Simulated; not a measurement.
Single-point calculation, with input and output: BiCl₂

- system: BiCl₂ (R-3m, 3 atoms in the cell)
- method: DFT, PBE, plane waves, norm-conserving potentials, no spin polarisation

The structure was made by swapping elements on the sites of another compound; it need not be a known phase.

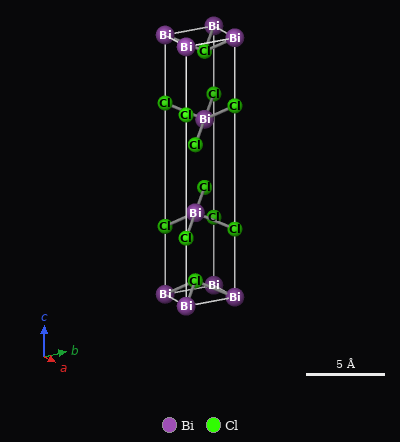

Figure 1. The input geometry (ball-and-stick view of the cell 3 times as large as that of the calculation, set on its symmetry axes, seen slightly off an axis).

Input
```yaml
crystal:
  lattice:
    - [2.2928097451, 1.3237543235, 5.6279777956]
    - [-2.2928097451, 1.3237543235, 5.6279777956]
    - [0.0, -2.6475086471, 5.6279777955]
  atoms:
    - { symbol: Bi, position: [0.0, 0.0, 0.0] }
    - { symbol: Cl, position: [0.7376804426, 0.7376804426, 0.7376804426] }
    - { symbol: Cl, position: [0.2623195574, 0.2623195574, 0.2623195574] }
basis:
  ecutwfc: 420
  ecutrho_ratio: 8
kpoints:
  mp_grid: { grid: [12, 12, 12] }
hamiltonian:
  xc: pbe
  pseudopotentials: { kind: nc, accuracy: standard }
scf:
  occupations: { method: gaussian, width: 0.1 }
output:
  forces: true
  eigenvalues: true
  stress: true
```

Command:
```bash
dft run input.yaml --threads 1 --pin off --max-ram 2560MiB --backend cpu --events-out ev --progress --plain --runs-dir out
```

What the program printed
```
Warning: basis.ecutwfc = 420 eV is below the records' recommended 897.975746 eV, and the density's cutoff is lower with it unless basis.ecutrho_ratio is high enough to keep the records' density cutoff: compare with a run at a higher cutoff
Warning: basis.ecutrho_ratio = 8 (ecutrho = 3360 eV) is below the records' recommended 3591.902984 eV
Engine: dft, x86_64-unknown-linux-gnu
Pseudopotentials: kind: nc
Pseudopotential: Bi, nc, valence charge 15, recommended cutoff 897.975746 eV (normal), Bi.nc.paw (PseudoDojo's, or run here from an input of PseudoDojo's; its table is named by hamiltonian.pseudopotentials.accuracy)
Pseudopotential: Cl, nc, valence charge 7, recommended cutoff 789.130201 eV (normal), Cl.nc.paw (PseudoDojo's, or run here from an input of PseudoDojo's; its table is named by hamiltonian.pseudopotentials.accuracy)
Functional definition: PBE
  parameter kappa = 0.804
  parameter beta = 0.06672455060314922
  exchange = pbe_x(kappa = kappa, mu = beta*pi^2/3)
  correlation = pbe_c(beta = beta)
Crystal: 3 atoms, lattice volume = 102.489 Å³
Basis set: ecut = 420 eV, 2035 PW (Γ), exchange–correlation on 120×120×120 points (8 copies of the dense FFT grid, shifted against one another)
Bands: 19, of which v1, the nominal top of the filled ones, is band 15 counted from 1 (14 counted from 0)
Symmetry: 12 space group operations
Space group: R-3m (ITA 166), of the structure as read, at distance tolerance 4.7e-5 Å
k-points: 189 of 1728
Non-local potential: Bi, projectors of the file, l = 0: 3, l = 1: 2, l = 2: 2, l = 3: 1
Non-local potential: Cl, projectors of the file, l = 0: 2, l = 1: 2, l = 2: 2
Initial density: superposition of atomic densities (chi_scale 0.1, normalization cell, long waves kept (reshape's long-wave potential 0.05 eV rms))
Initial wavefunctions: pseudopotential atomic-orbital guess
Functional: x = pbe(κ = 0.804, μ = 0.2195149727645171), c = pbe(β = 0.06672455060314922)
SCF iter   1: F=—  HF=-3106.970509 eV  |F-HF|=—  |Δ(HF+E_count)|=         —  Δρ=6.59e-2  dr2=1.33e0  ethr=3.10e-3  ⟨swp⟩=7.1  Hψ=20564  notcnv=0
preconditioner: auto → LDOS  [metal: Δε(μ)=0.008 eV  Ē_g=10.403 eV  σ=0.100 eV  W_gap=0.05  n_scr=20 (ndim 8)  ℏωp=16.0 eV  f_vac=0.142  D(μ)=1.93/eV (n_scr^D=14)  β→1.0]
SCF iter   2: F=—  HF=-3106.523633 eV  |F-HF|=—  |Δ(HF+E_count)|=   4.47e-1  Δρ=9.27e-3  dr2=1.14e-1  ethr=3.10e-3  ⟨swp⟩=2.8  Hψ=8918  notcnv=0  defer=24
SCF iter   3: F=—  HF=-3106.488630 eV  |F-HF|=—  |Δ(HF+E_count)|=   3.50e-2  Δρ=3.91e-3  dr2=1.67e-2  ethr=3.94e-4  ⟨swp⟩=2.0  Hψ=7134  notcnv=0  defer=24
SCF iter   4: F=—  HF=-3106.485027 eV  |F-HF|=—  |Δ(HF+E_count)|=   3.60e-3  Δρ=1.15e-3  dr2=1.86e-3  ethr=5.75e-5  ⟨swp⟩=2.6  Hψ=5740  notcnv=0  defer=24
SCF iter   5: F=—  HF=-3106.484880 eV  |F-HF|=—  |Δ(HF+E_count)|=   1.47e-4  Δρ=3.04e-4  dr2=1.03e-4  ethr=6.41e-6  ⟨swp⟩=2.2  Hψ=5331  notcnv=0  defer=24
SCF iter   6: F=—  HF=-3106.484870 eV  |F-HF|=—  |Δ(HF+E_count)|=   9.18e-6  Δρ=6.60e-5  dr2=4.49e-6  ethr=3.56e-7  ⟨swp⟩=3.0  Hψ=6526  notcnv=0  defer=24
SCF iter   7: F=—  HF=-3106.484946 eV  |F-HF|=—  |Δ(HF+E_count)|=   7.61e-5  Δρ=8.32e-6  dr2=6.75e-8  ethr=3.45e-10  ⟨swp⟩=6.6  Hψ=21501  notcnv=0
SCF iter   8: F=-3106.484947 eV  HF=-3106.484947 eV  |F-HF|=9.28e-10  |Δ(HF+E_count)|=   2.69e-8  Δρ=1.30e-6  dr2=2.14e-9  ethr=2.33e-10  ⟨swp⟩=2.8  Hψ=12463  notcnv=0
SCF 1 converged in 8 iterations: F = -3106.484947 eV  dr2 = 2.14e-9
```

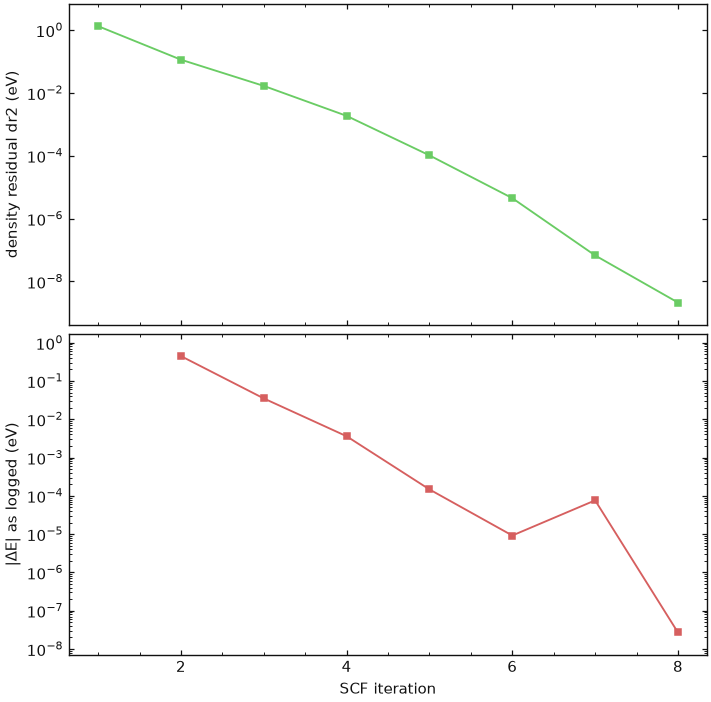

Figure 2. Convergence of the self-consistent field: density residual dr2 and size of the energy change against the SCF iteration. The residual falls at every step.

```
SCF converged after 8 iterations
Free energy (F): -3106.484947 eV
Harris-Foulkes:  -3106.484947 eV  (|F-HF|=9.28e-10)
Internal energy: -3106.475247 eV  (E = F + TS)
E sigma→0 (E₀):  -3106.480097 eV
Entropy (-TS):   -0.009699 eV (-3.233 meV/atom)
Fermi energy:    5.109240 eV
--- Per-component energies (eV) ---
  E_band       = -236.275530
  E_kinetic    = 1337.483498
  E_local      = -2458.777623  (includes V_loc(G=0)·N_el)
  E_nonlocal   = -272.382796
  E_hartree    = 853.266989
  E_xc         = -821.256198
  E_vxc        = -549.133789  (∫ρ·V_xc dr)
  E_ewald      = -1744.809116
  E_smearing   = -0.009699  (= −TS)
  E_closure    = -0.000000  (closes the sum)
  Σ components = -3106.484947   (vs F -3106.484947, Δ=0.00e0)
--- Forces (eV/Å), atoms counted from 1 ---
  atom   1  Bi     0.00000000     0.00000000     0.00000000
  atom   2  Cl     0.00000000    -0.00000000     0.02847265
  atom   3  Cl    -0.00000000     0.00000000    -0.02847265
  max |Σ_I F_I| component: 3.70e-17 eV/Å
--- Stress (GPa, compression-positive) ---
        0.001561       0.000000       0.000000
        0.000000       0.001561       0.000000
        0.000000       0.000000      -0.008285
  P = ⅓ Tr σ = -0.0017 GPa (-0.017 kbar)
--- Band table (eV; the first three rows and the last of 189) ---
  k-point 0: bands = ["-19.2295", "-19.2295", "-18.9657", "-18.9554", "-18.9554", "-11.7781", "-10.9011", "-5.7015", "0.3547", "0.3547", "0.4874", "0.4874", "0.6559", "1.5744", "4.1987", "5.5915", "5.5915", "9.2284", "11.3241"]
  k-point 1: bands = ["-19.1512", "-19.1382", "-18.9273", "-18.9040", "-18.8725", "-11.7489", "-10.8983", "-5.7692", "0.1134", "0.1744", "0.5108", "0.6316", "0.8589", "1.5647", "4.3081", "5.5654", "5.6767", "9.4304", "11.2162"]
  k-point 2: bands = ["-19.1304", "-19.0717", "-18.9243", "-18.8965", "-18.8954", "-11.6702", "-10.8975", "-5.9552", "-0.1636", "-0.0687", "0.4594", "0.7749", "1.1329", "1.5310", "4.5710", "5.6017", "5.9123", "9.9004", "10.9927"]
  k-point 188: bands = ["-19.1402", "-19.1402", "-18.9034", "-18.8967", "-18.8967", "-11.7089", "-10.9739", "-5.7328", "0.2698", "0.2698", "0.5568", "0.5568", "0.9517", "1.2627", "4.3571", "5.6849", "5.6849", "11.4447", "11.7686"]
```

Summary

| quantity | value |
| --- | --- |
| outcome | converged |
| space group (tolerance 0.01 Å) | R-3m (166) |
| electrons treated | 29 |
| free energy | −3106.4849 eV |
| Fermi energy | 5.109 eV |
| gap on the k-point mesh | none (metallic) |
| pressure | 0.00 GPa |
| largest force (length of the vector) | 0.028 eV/Å |
| hardware | 1 thread of Intel Xeon (Sapphire Rapids), 192 GiB of memory available, shared host |
| wall time | 15 s |
| peak memory | 0.66 GiB |

Settings chosen away from the usual ones: basis.ecutrho_ratio set to 8; hamiltonian.pseudopotentials set to {"kind": "nc", "accuracy": "standard"}. These settings are looser than, or depart from, a standard set-up, so the numbers are not reference values for this system. The program warns: the cutoff is below the recommended one. Spin–orbit coupling is left out, which matters for Bi. The cell holds an odd number of electrons but the run has no spin polarisation, so it comes out as a metal.
